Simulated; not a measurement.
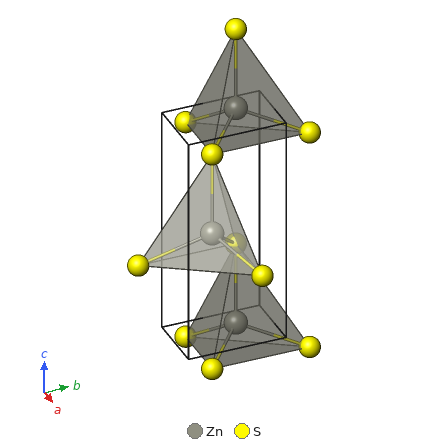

System: ZnS, space group P6_3mc (No. 186) (cell built by us, not taken from a database). The picture shows the cell.

The given structure:
```yaml
crystal:
  lattice:
    - [3.72934, 0.00000, 0.00000]
    - [-1.86467, 3.22970, 0.00000]
    - [0.00000, 0.00000, 6.32110]
  atoms:
    - { symbol: Zn, position: [0.33333, 0.66667, 0.00348] }
    - { symbol: Zn, position: [0.66667, 0.33333, 0.50348] }
    - { symbol: S, position: [0.33333, 0.66667, 0.37152] }
    - { symbol: S, position: [0.66667, 0.33333, 0.87152] }
```

Calculation: Born effective charges by linear response at the zone centre, in units of the proton charge, Cartesian axes of the given cell; DFT, r2SCAN, plane waves, PAW. Level: r2SCAN, no spin polarisation.

periodic directions 3; potentials PAW; wave cutoff 500 eV; k mesh 6×6×4.

Describe the result: the mean Born effective charge of each atom. The cases: Zn 1; Zn 2; S 1; S 2.

All are equal in size, 1.93 e, and the charges add up to 0.00 e. Zn 1, Zn 2, S 1 and S 2 are equally anisotropic; for Zn 1: its diagonal components run from 1.88 to 2.03 e. The Born charge xx, in e, is 1.878 for Zn 1, 1.878 for Zn 2, −1.878 for S 1 and −1.878 for S 2. The Born charge zz, in e, is 2.034 for Zn 1, 2.034 for Zn 2, −2.034 for S 1 and −2.034 for S 2.

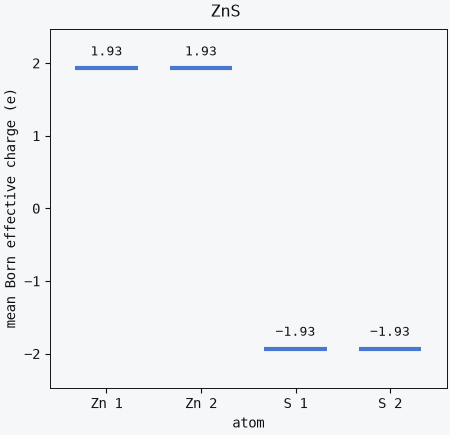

Run time: the run behind this (4 atoms in its input) needed 1.7 min on 2 threads of AMD EPYC 7R13 (Zen 3), with a peak memory of 1.5 GiB. The command was `dft run input.yaml --threads 2 --pin off --max-ram 18432MiB --backend cpu --events-out ev --progress --plain --runs-dir out`. The host was shared, so the time is rough. The program was a development build.
